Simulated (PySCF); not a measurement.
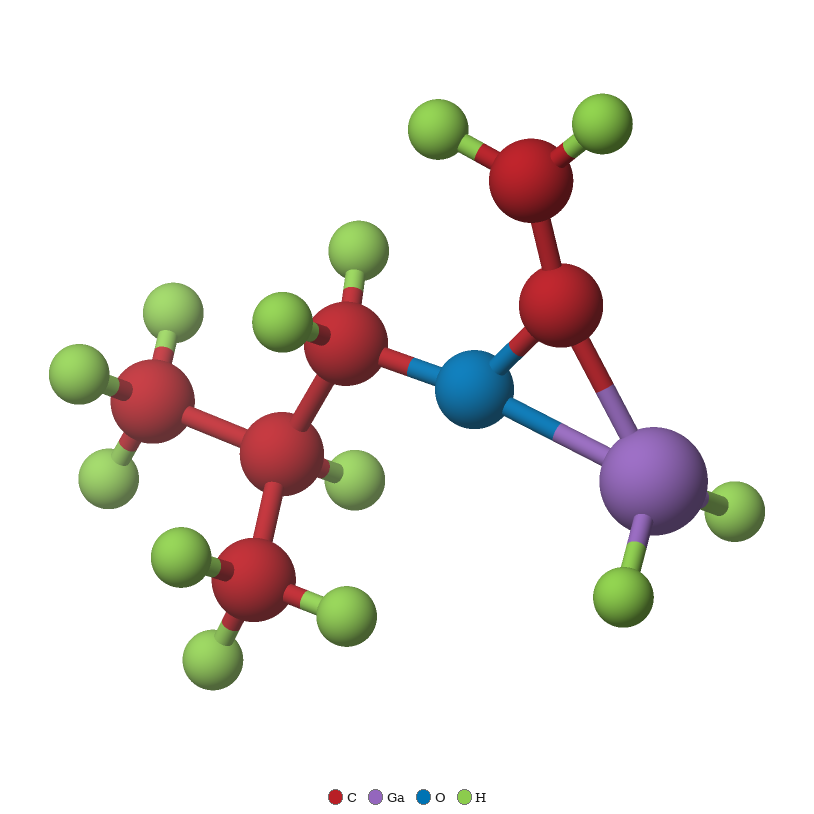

Computed geometry: GFN2-xTB optimisation. No frequency run is at hand to confirm it as a minimum. Method: PBE0/pcSseg-1, gas phase (PySCF 2.14.0).

What does the calculation give?

The species is C₆H₁₃GaO.
- dipole moment: 2.25 D
- HOMO energy (Kohn–Sham orbital): −7.02 eV
- LUMO energy (Kohn–Sham orbital): −0.49 eV
- HOMO–LUMO gap: 6.53 eV

The geometry is semi-empirical. Around Ga such bond lengths and angles can be off by a tenth of an ångström or more and by several degrees, and values that hang on the shape move with them.

The PBE0/pcSseg-1 NMR shielding run behind this (21 atoms in its input) took 1.9 min of wall time on one thread of Arm Neoverse N1, with a peak memory of 1 GiB. The host was shared with other jobs, which can slow a run.
